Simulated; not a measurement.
**1T-TaSe2 monolayer in a perpendicular field**

Wanted: the out-of-plane response of the 1T-TaSe2 monolayer. A positive field points along +c.

Program: an electronic-structure code. Level of theory: plane-wave DFT, PBE-D3(BJ), built-in PAW. Results are calculated unless marked as measured.

**1. Starting point**

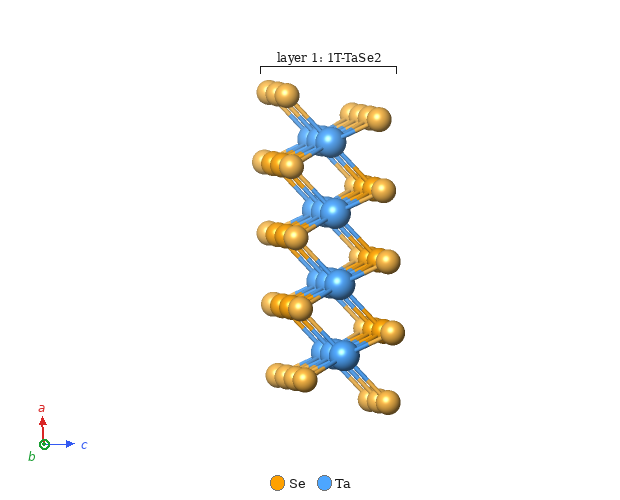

The starting structure, seen from the side, with the c axis across the page (selenium orange, tantalum blue). 3×2×1 cells are drawn. Some periodic images of atoms are drawn too.

The cell holds 3 atoms: 2 Se and 1 Ta. Its edges and angles: a = 3.470 Å, b = 3.470 Å, c = 38.568 Å, α = 90.0°, β = 90.0°, γ = 120.0°. Vacuum lies along c.

**2. Relaxation**

The starting cell is a guess, so the in-plane lattice and the atoms are relaxed first, with the slab cut off from its images along the normal.

input.yaml reads:

```yaml
crystal:
  lattice:
    - [3.47, 0.0, 0.0]
    - [-1.735, 3.0051081511, 0.0]
    - [0.0, 0.0, 38.5676871793]
  atoms:
    - { symbol: Se, position: [0.6666666667, 0.3333333333, 0.4511548727] }
    - { symbol: Ta, position: [0.0, 0.0, 0.5], spin: 1.0 }
    - { symbol: Se, position: [0.3333333333, 0.6666666667, 0.5488451273] }
  periodic: [true, true, false]
magnetization:
  spin_polarized: true
kpoints:
  mp_grid: { grid: [12, 12, 1] }
hamiltonian:
  xc: pbe
  dispersion: d3bj
scf:
  occupations: { method: fermi_dirac, width: 0.05 }
  convergence: { dr2_threshold: 1.0e-09 }
relax:
  f_tol: 0.004
  max_steps: 90
  cell: {}
output:
  write_potential: true
  write_density: true
  volumetric_format: npy
```

On the command line:

```console
$ dft run input.yaml --threads 2 --pin off --max-ram 3072MiB --backend cpu --events-out ev --progress --plain --runs-dir out
```

Numbers of over 12 decimals in the logs are rounded to 6 here.

The log of the run:

```text
Warning: relax.cell: scf.convergence.dr2_threshold = 1e-9 eV is looser than the 1.58270245258e-10 eV advised for a relaxation that steers and ends on the stress (1e-10 eV for each atom of the cell: 3, times the square of relax.cell.stress_2d_tol = 0.05 N/m over 13.8 Å (the atoms' height at the walk's start and 5 Å past either face), 3.632e-2 GPa, over a crystal's default 0.05). What an SCF threshold leaves in a stress goes as its square root, and in the free energy as the threshold itself, and one threshold admits the most on a small cell: [figures from the program's tests cut] Set scf.convergence.dr2_threshold to 1.58270245258e-10 eV or tighter. [rest of the remark cut]
Engine: dft, aarch64-unknown-linux-gnu
Pseudopotentials: kind: paw
Pseudopotential: Se, paw, valence charge 16, recommended cutoff 420 eV (normal), Se.paw
Pseudopotential: Ta, paw, valence charge 13, recommended cutoff 420 eV (normal), Ta.paw
Functional definition: PBE
  parameter kappa = 0.804
  parameter beta = 0.066725
  exchange = pbe_x(kappa = kappa, mu = beta*pi^2/3)
  correlation = pbe_c(beta = beta)
Crystal: 3 atoms, lattice volume = 402.173 Å³
Basis set: ecut = 420 eV, 7803 PW (Γ), exchange–correlation on 48×48×540 points (8 copies of the dense FFT grid, shifted against one another)
Bands: 28, of which v1, the nominal top of the filled ones, is band 23 counted from 1 (22 counted from 0)
Symmetry: 12 space group operations
Space group: P-3m1 (ITA 164), of the structure as read, at distance tolerance 7.4e-5 Å
Magnetic group: BNS 164.85 (UNI 1315), of the structure as read, at distance tolerance 7.4e-5 Å
k-points: 19 of 144
Non-local potential: Se, projectors of the file, l = 0: 2, l = 1: 2, l = 2: 3, l = 3: 1
Non-local potential: Ta, projectors of the file, l = 0: 3, l = 1: 2, l = 2: 2, l = 3: 1
PAW form: soft (Blöchl's): semilocal exchange-correlation on the pseudo side does not see the compensation charge
PAW one-centre angular grid: Se, 590 points (default); XC on 64 Gauss nodes
PAW one-centre angular grid: Ta, 590 points (default); XC on 64 Gauss nodes
Initial density: superposition of atomic densities (neutral atoms: chi_scale 0, normalization atom)
Starting moments: Σ|m| = 1 μB on 1 of 3 sites
Initial wavefunctions: pseudopotential atomic-orbital guess
Functional: x = pbe(κ = 0.804, μ = 0.219515), c = pbe(β = 0.066725)
iter 1 solved again at ethr=2.89e-3 eV; its pass at ethr=3.10e-3 eV (dr2=1.30e0 eV) is discarded
SCF iter   1: F=—  HF=-20873.403837 eV  |F-HF|=—  |Δ(HF+E_count)|=         —  Δρ=8.99e-3 (↑8.99e-3 ↓6.67e-3)  dr2=1.29e0  dr2_m=3.64e-2  M=0.471 μB ∫|m|=0.672 μB  β_m=0.30  ethr=2.89e-3  ⟨swp⟩=1.8  Hψ=8316  notcnv=0
Mixer restart at iter 1: flushing history
preconditioner: auto → LDOS  [metal: Δε(μ)=0.097 eV  Ē_g=8.305 eV  σ=0.050 eV  W_gap=0.45  n_scr=22 (ndim 8)  ℏωp=7.6 eV  f_vac=0.797  D(μ)=1.34/eV (n_scr^D=8)]
spin=Collinear: LDOS preconditioning applied to the charge; magnetization (m = ρ↑ − ρ↓) channel mixes plain (no charge-response kernel on spin).
SCF iter   2: F=—  HF=-20873.177051 eV  |F-HF|=—  |Δ(HF+E_count)|=   2.27e-1  Δρ=6.20e-3 (↑6.20e-3 ↓4.39e-3)  dr2=4.98e-1  dr2_m=2.09e-2  M=0.443 μB ∫|m|=0.620 μB  β_m=0.52  ethr=2.88e-3  ⟨swp⟩=2.8  Hψ=1591  notcnv=0
SCF iter   3: F=—  HF=-20873.101027 eV  |F-HF|=—  |Δ(HF+E_count)|=   7.60e-2  Δρ=1.72e-3 (↑1.72e-3 ↓1.42e-3)  dr2=1.63e-2  dr2_m=4.21e-3  M=0.347 μB ∫|m|=0.473 μB  β_m=0.58  ethr=1.11e-3  ⟨swp⟩=3.7  Hψ=2076  notcnv=0  defer=5
SCF iter   4: F=—  HF=-20873.130223 eV  |F-HF|=—  |Δ(HF+E_count)|=         —  Δρ=1.55e-3 (↑1.55e-3 ↓1.52e-3)  dr2=8.52e-4  dr2_m=8.29e-3  M=0.181 μB ∫|m|=0.256 μB  β_m=0.58  ethr=3.62e-5  ⟨swp⟩=3.0  Hψ=2141  notcnv=0  defer=12
SCF iter   5: F=—  HF=-20873.132200 eV  |F-HF|=—  |Δ(HF+E_count)|=   1.98e-3  Δρ=9.67e-4 (↑9.14e-4 ↓9.67e-4)  dr2=2.14e-4  dr2_m=3.20e-3  M=0.140 μB ∫|m|=0.191 μB  β_m=0.79  ethr=1.89e-6  ⟨swp⟩=3.3  Hψ=2267  notcnv=0  defer=12
SCF iter   6: F=—  HF=-20873.134643 eV  |F-HF|=—  |Δ(HF+E_count)|=   2.44e-3  Δρ=2.63e-4 (↑2.44e-4 ↓2.63e-4)  dr2=1.65e-5  dr2_m=2.34e-4  M=0.056 μB ∫|m|=0.069 μB  β_m=0.87  ethr=4.76e-7  ⟨swp⟩=4.0  Hψ=2678  notcnv=0  defer=12
SCF iter   7: F=—  HF=-20873.134973 eV  |F-HF|=—  |Δ(HF+E_count)|=   3.30e-4  Δρ=1.01e-4 (↑1.01e-4 ↓8.67e-5)  dr2=5.64e-6  dr2_m=3.17e-5  M=0.022 μB ∫|m|=0.025 μB  β_m=0.94  ethr=3.67e-8  ⟨swp⟩=4.7  Hψ=2800  notcnv=0  defer=12
SCF iter   8: F=—  HF=-20873.135031 eV  |F-HF|=—  |Δ(HF+E_count)|=   5.80e-5  Δρ=2.14e-5 (↑1.79e-5 ↓2.14e-5)  dr2=5.13e-6  dr2_m=1.06e-6  M=0.001 μB ∫|m|=0.002 μB  β_m=0.92  ethr=1.25e-8  ⟨swp⟩=4.1  Hψ=2656  notcnv=0  defer=12
SCF iter   9: F=—  HF=-20873.135032 eV  |F-HF|=—  |Δ(HF+E_count)|=   5.27e-7  Δρ=1.58e-5 (↑1.58e-5 ↓6.59e-6)  dr2=1.41e-6  dr2_m=4.07e-7  M=-0.002 μB ∫|m|=0.003 μB  β_m=0.85  ethr=1.14e-8  ⟨swp⟩=3.0  Hψ=2228  notcnv=0  defer=12
SCF iter  10: F=—  HF=-20873.135032 eV  |F-HF|=—  |Δ(HF+E_count)|=   4.64e-7  Δρ=2.28e-6 (↑2.28e-6 ↓1.62e-6)  dr2=1.39e-8  dr2_m=1.24e-8  M=-0.000 μB ∫|m|=0.000 μB  β_m=0.92  ethr=3.12e-9  ⟨swp⟩=3.3  Hψ=2027  notcnv=0  defer=12
SCF iter  11: F=—  HF=-20873.135032 eV  |F-HF|=—  |Δ(HF+E_count)|=   6.86e-8  Δρ=5.15e-7 (↑5.15e-7 ↓3.12e-7)  dr2=1.24e-9  dr2_m=4.63e-10  M=0.000 μB ∫|m|=0.000 μB  β_m=0.92  ethr=3.10e-11  ⟨swp⟩=3.8  Hψ=2486  notcnv=0  defer=12
SCF iter  12: F=—  HF=-20873.135032 eV  |F-HF|=—  |Δ(HF+E_count)|=   1.84e-9  Δρ=1.20e-7 (↑1.20e-7 ↓1.20e-7)  dr2=4.73e-11  dr2_m=4.45e-11  M=0.000 μB ∫|m|=0.000 μB  β_m=0.96  ethr=2.75e-12  ⟨swp⟩=3.2  Hψ=1896  notcnv=0  defer=12
SCF iter  13: F=-20873.135032 eV  HF=-20873.135032 eV  |F-HF|=1.93e-10  |Δ(HF+E_count)|=   1.64e-9  Δρ=1.46e-8 (↑1.20e-8 ↓1.46e-8)  dr2=3.51e-12  dr2_m=3.03e-13  M=0.000 μB ∫|m|=0.000 μB  ethr=1.00e-12  ⟨swp⟩=8.2  Hψ=6804  notcnv=0
WARN: the starting moments were not kept: the SCF closed with an absolute magnetisation of 3.6e-6 μB, where they sum to 1 μB in size (1 site). That is at most 0.1 of that sum. Measured as dr2_m measures the in/out step, that magnetisation stands 1.7e-12 eV from none, at or under the dr2_threshold of 1.0e-9 eV: it is no larger than a step whose dr2_m would equal this threshold. The system may hold no moment; this SCF  [...]
SCF 1 converged in 13 iterations: F = -20873.135032 eV  dr2 = 3.51e-12
  greatest PAW one-centre occupation: 1.000 electrons in one spin orbital (limit 2), on the Se atom at site 2 (counted from 0), in its partial waves of l = 2
[...]
SCF iter   5: F=—  HF=-20873.726767 eV  |F-HF|=—  |Δ(HF+E_count)|=   2.52e-6  Δρ=3.53e-6 (↑3.50e-6 ↓3.53e-6)  dr2=1.72e-7  dr2_m=1.34e-10  M=-0.000 μB ∫|m|=0.000 μB  β_m=0.77  ethr=3.68e-9  ⟨swp⟩=3.6  Hψ=2373  notcnv=0
SCF iter   6: F=—  HF=-20873.726768 eV  |F-HF|=—  |Δ(HF+E_count)|=   4.98e-7  Δρ=6.99e-7 (↑6.99e-7 ↓6.61e-7)  dr2=6.42e-9  dr2_m=4.55e-11  M=-0.000 μB ∫|m|=0.000 μB  β_m=0.76  ethr=3.81e-10  ⟨swp⟩=3.1  Hψ=1767  notcnv=0
SCF iter   7: F=—  HF=-20873.726768 eV  |F-HF|=—  |Δ(HF+E_count)|=   2.93e-8  Δρ=2.83e-7 (↑2.83e-7 ↓2.47e-7)  dr2=1.66e-9  dr2_m=2.07e-11  M=-0.000 μB ∫|m|=0.000 μB  β_m=0.70  ethr=1.43e-11  ⟨swp⟩=3.8  Hψ=2471  notcnv=0
SCF iter   8: F=-20873.726768 eV  HF=-20873.726768 eV  |F-HF|=4.02e-9  |Δ(HF+E_count)|=   1.34e-8  Δρ=8.98e-8 (↑8.98e-8 ↓8.26e-8)  dr2=4.93e-11  dr2_m=4.56e-12  M=-0.000 μB ∫|m|=0.000 μB  ethr=2.22e-12  ⟨swp⟩=8.5  Hψ=7491  notcnv=0
the starting moments were not kept: the SCF closed with an absolute magnetisation of 1.1e-5 μB, where they sum to 1 μB in size (1 site). That is at most 0.1 of that sum. Measured as dr2_m measures the in/out step, that magnetisation stands 1.5e-11 eV from none, at or under the dr2_threshold of 1.0e-9 eV: it is no larger than a step whose dr2_m would equal this threshold.
SCF 3 converged in 8 iterations: F = -20873.726768 eV  dr2 = 4.93e-11
relax step   3: F+E_penalty+E_count = -20873.72676769 eV  Δ(F+E_penalty+E_count) = -5.411e-3 eV  max|allowed force component| = 8.329e-2 eV/Å  Δτ_max = 0.0276 Å  P = +0.290 N/m  Ω = 398.244 Å³  energy of the carried Pulay correction = +8.691e-5 eV  fix = [c, alpha, beta]  reactions: c +0.000 N/m  (8 SCF iters, accepted)
[...]
relax step   4: F+E_penalty+E_count = -20873.72730380 eV  Δ(F+E_penalty+E_count) = -5.361e-4 eV  max|allowed force component| = 1.811e-3 eV/Å  Δτ_max = 0.0052 Å  P = +0.018 N/m  Ω = 398.747 Å³  energy of the carried Pulay correction = +7.573e-5 eV  fix = [c, alpha, beta]  reactions: c +0.000 N/m  (7 SCF iters, accepted)
Initial wavefunctions: pseudopotential atomic-orbital guess (no wavefunctions were taken with the density)
iter 1 solved again at ethr=2.30e-7 eV; its pass at ethr=3.10e-3 eV (dr2=1.03e-4 eV) is discarded
SCF iter   1: F=—  HF=-20873.727207 eV  |F-HF|=—  |Δ(HF+E_count)|=         —  Δρ=1.99e-6 (↑1.96e-6 ↓1.99e-6)  dr2=7.92e-9  dr2_m=7.87e-11  M=-0.000 μB ∫|m|=0.000 μB  β_m=0.65  ethr=2.30e-7  ⟨swp⟩=7.5  Hψ=11358  notcnv=0
eigensolver tolerance schedule: the retry pair's looser diagonalisation over-reported the residual by 13049.61 of it (diagonalisation noise at 29.80 of the residual, at the tolerance the schedule requests for it); recorded, not acted on — ethr = c·dr2/N_el stays at c = 1.0e-1
preconditioner: auto → LDOS  [metal: Δε(μ)=0.087 eV  Ē_g=8.762 eV  σ=0.050 eV  W_gap=0.39  n_scr=18 (ndim 8)  ℏωp=7.7 eV  f_vac=0.813  D(μ)=1.73/eV (n_scr^D=10)]
spin=Collinear: LDOS preconditioning applied to the charge; magnetization (m = ρ↑ − ρ↓) channel mixes plain (no charge-response kernel on spin).
SCF iter   2: F=—  HF=-20873.727219 eV  |F-HF|=—  |Δ(HF+E_count)|=   1.25e-5  Δρ=7.56e-7 (↑7.43e-7 ↓7.56e-7)  dr2=1.90e-9  dr2_m=3.20e-11  M=-0.000 μB ∫|m|=0.000 μB  β_m=0.50  ethr=1.76e-11  ⟨swp⟩=6.2  Hψ=3774  notcnv=0
SCF iter   3: F=—  HF=-20873.727219 eV  |F-HF|=—  |Δ(HF+E_count)|=   1.48e-9  Δρ=3.76e-7 (↑3.60e-7 ↓3.76e-7)  dr2=3.04e-10  dr2_m=2.28e-11  M=-0.000 μB ∫|m|=0.000 μB  β_m=0.65  ethr=4.22e-12  ⟨swp⟩=2.8  Hψ=2327  notcnv=0
SCF iter   4: F=-20873.727219 eV  HF=-20873.727219 eV  |F-HF|=4.58e-10  |Δ(HF+E_count)|=  8.37e-10  Δρ=5.99e-8 (↑5.99e-8 ↓3.84e-8)  dr2=1.31e-11  dr2_m=3.92e-12  M=-0.000 μB ∫|m|=0.000 μB  ethr=1.00e-12  ⟨swp⟩=14.1  Hψ=8072  notcnv=0
the starting moments were not kept: the SCF closed with an absolute magnetisation of 1.0e-5 μB, where they sum to 1 μB in size (1 site). That is at most 0.1 of that sum. Measured as dr2_m measures the in/out step, that magnetisation stands 1.3e-11 eV from none, at or under the dr2_threshold of 1.0e-9 eV: it is no larger than a step whose dr2_m would equal this threshold.
SCF 5 converged in 4 iterations: F = -20873.727219 eV  dr2 = 1.31e-11
relax step   5: F+E_penalty+E_count = -20873.72721903 eV  Δ(F+E_penalty+E_count) = +8.477e-5 eV  max|allowed force component| = 1.778e-3 eV/Å  Δτ_max = 0.0000 Å  P = +0.021 N/m  Ω = 398.747 Å³  fix = [c, alpha, beta]  reactions: c +0.000 N/m  stress off target by 2.05e-2 N/m on what of the cell is left free  SCF on the basis re-selected at this cell (its energy is not comparable with the rows above)  (4 SCF iters)
basis re-selected at this cell: Δ(F+E_penalty+E_count) = +8.477e-5 eV, ΔP = +0.002 N/m vs the last step (what re-selecting the basis moved, of the pressure what is left beyond the Pulay correction that the steps carried, after the strain that the cell walked since its last selection, with what the two solves' SCF thresholds leave and, on support functions, any second-order correction that the steps lacked; it is no m [...]
SCF converged after 4 iterations
Magnetization: -0.0000 μB (22.5000 up, 22.5000 down)
Absolute magnetization: 0.0000 μB (∫|ρ↑−ρ↓|, with the PAW one-centre terms)
Spin contamination: 0.0000 ħ² per cell (⟨S²⟩ above its minimum at these occupations)
Per-site moments (μB) at R_I (Å): [(5.982088753489887e-7, 1.071818), (-4.958360347935945e-6, 1.071818), (5.982088753870417e-7, 1.071818)]
Free energy (F): -20873.727219 eV
Harris-Foulkes:  -20873.727219 eV  (|F-HF|=4.58e-10)
Internal energy: -20873.713198 eV  (E = F + TS)
E sigma→0 (E₀):  -20873.720209 eV
Entropy (-TS):   -0.014021 eV (-4.674 meV/atom)
Fermi energy:    -4.629797 eV
--- Per-component energies (eV) ---
  E_band       = -1610.825875
  E_kinetic    = 603.306154
  E_local      = -145908.158356  (includes V_loc(G=0)·N_el)
  E_nonlocal   = -1177.311983
  E_hartree    = 72473.641022
  E_xc         = -427.410240
  E_vxc        = -401.072783  (∫ρ·V_xc dr)
  E_paw        = -12219.020740  (= ΣΔE_a)
  E_vpaw       = 325.130127  (= ΣTr[D̂ρ^β])
  E_aug_tail   = -0.001005  (compensation charges beyond the density's cutoff)
  E_ewald      = 65782.181938
  E_disp       = -0.939988  (pairwise vdW)
  E_smearing   = -0.014021  (= −TS)
  E_closure    = 0.000000  (closes the sum)
  Σ components = -20873.727219   (vs F -20873.727219, Δ=0.00e0)
--- Forces (eV/Å), atoms counted from 1 ---
  atom   1  Se    -0.00000000    -0.00000000     0.00177766
  atom   2  Ta     0.00000000     0.00000000     0.00000000
  atom   3  Se     0.00000000     0.00000000    -0.00177766
  max |Σ_I F_I| component: 2.31e-18 eV/Å
--- 2D stress c σ (N/m, compression-positive) ---
        0.020510      -0.000000       0.000000
       -0.000000       0.020510       0.000000
        0.000000       0.000000       0.000000
  P = ½ c Tr σ = 0.0205 N/m
--- Band table (eV; the first three rows and the last of 38) ---
  k-point 0 ↑: bands = [... 19 lower, -7.1658, -4.6473, -4.6473, -4.5599, -4.3979, -4.3979, -0.8149, -0.6501, ... 1 higher]
  k-point 1 ↑: bands = [... 19 lower, -6.8088, -5.6777, -5.2171, -4.5606, -3.9173, -3.8352, -1.1427, -0.6980, ... 1 higher]
  k-point 2 ↑: bands = [... 19 lower, -7.1061, -6.5112, -5.7694, -4.7736, -3.5617, -3.3028, -1.6312, -0.7343, ... 1 higher]
  k-point 18 ↓: bands = [... 19 lower, -8.0087, -8.0066, -8.0066, -3.1703, -3.1703, -3.1508, -0.5836, -0.5836, ... 1 higher]
  the weakly bound empty levels are not read free of the cell's end (no_gap_told)
--- Relaxed structure (4 steps of the walk, 4 accepted, 1 SCFs on fresh bases) ---
  F+E_penalty+E_count = -20873.72721903 eV   max|allowed force component| = 1.778e-3 eV/Å   (the final SCF, on the basis selected at the relaxed cell)
  cell:  # Å, volume = 398.7473 Å³
    - [3.455188, 0.0, 0]
    - [-1.727594, 2.992281, 0]
    - [0, 0, 38.5676871793]
  atoms:
    - { symbol: Se, position: [0.666667, 0.333333, 0.456831] }
    - { symbol: Ta, position: [0, 0, 0.5] }
    - { symbol: Se, position: [0.333333, 0.666667, 0.543169] }
```

Run time: 61 s. Hardware: 2 threads of Arm Neoverse V2, shared host; peak memory 0.82 GiB.

Relaxation path:

```csv
step,energy less that of the first step (eV),largest force component (eV/Å),volume (Å³)
1,0.0000,2.3694,402.17
2,-0.5863,0.2781,398.01
3,-0.5917,0.0833,398.24
4,-0.5923,0.0018,398.75
5*,-0.5922,0.0018,398.75
```

Relaxation steps marked * repeat the geometry before them on a plane-wave basis chosen anew for their cell, so energy and pressure can jump there.

Forces are held to the 12 operations that the run works with; a distortion that breaks them can't arise in this run.

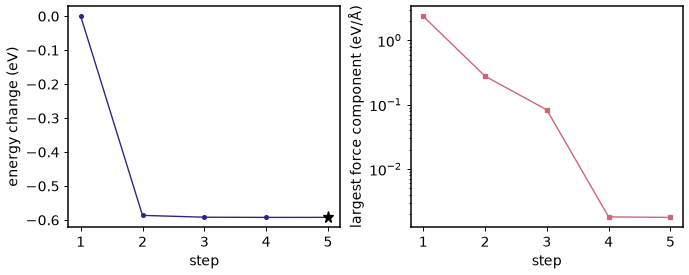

Energy and largest force along the relaxation. Stars mark steps on a basis chosen anew.

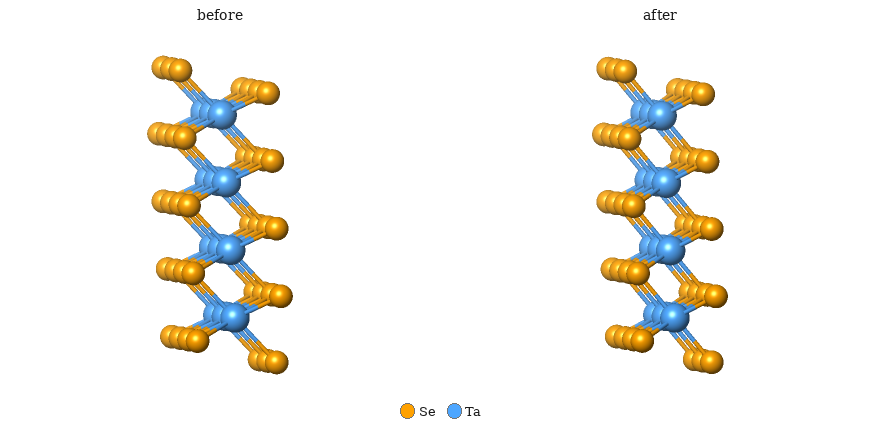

Before and after, at one scale.

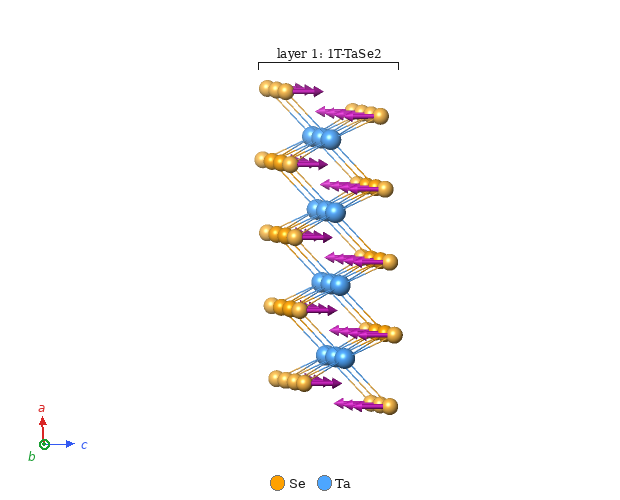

Displacements in the relaxation, exaggerated, measured against the changing cell; the longest in the cell stands for 0.22 Å. 3×2×1 cells are drawn. Some periodic images of atoms are drawn too.

| cell as run | before | after | change |
| --- | --- | --- | --- |
| a (Å) | 3.470 | 3.455 | -0.4 % |
| b (Å) | 3.470 | 3.455 | -0.4 % |

The atoms that moved most (Å, along periodic axes as changes of fractional coordinates times the final cell, across vacuum about the mean position):

| atom | dx | dy | dz | length |
| --- | --- | --- | --- | --- |
| Se3 | 0.000 | 0.000 | -0.219 | 0.219 |
| Se1 | 0.000 | 0.000 | 0.219 | 0.219 |

Final coordinates:

```xyz
3
Lattice="3.4552 0.0000 0.0000 -1.7276 2.9923 0.0000 0.0000 0.0000 38.5677" Properties=species:S:1:pos:R:3
Se    1.7276    0.9974   17.6189
Ta    0.0000    0.0000   19.2838
Se    0.0000    1.9949   20.9488
```

This step gave:

```yaml
energy_at_zero_smearing: -20873.7202 eV
```

The lattice constant a goes from 3.470 to 3.455 Å.

[end of part 1 of 2]

[Logs are printed without paths, hosts, clocks, repeated set-up lines and the standing remarks that a program may print on its own settings, such as how far it seeks lower states.]

[Hosts, paths, dates, database ids (printed as entryN), source tags and the programs' standing remarks are cut or masked in the printed files.]

[Maps of the electrostatic potential energy from the program leave out the sawtooth potential of an applied field or a dipole correction, so their vacuum need not be flat; planar profiles and work functions include it.]
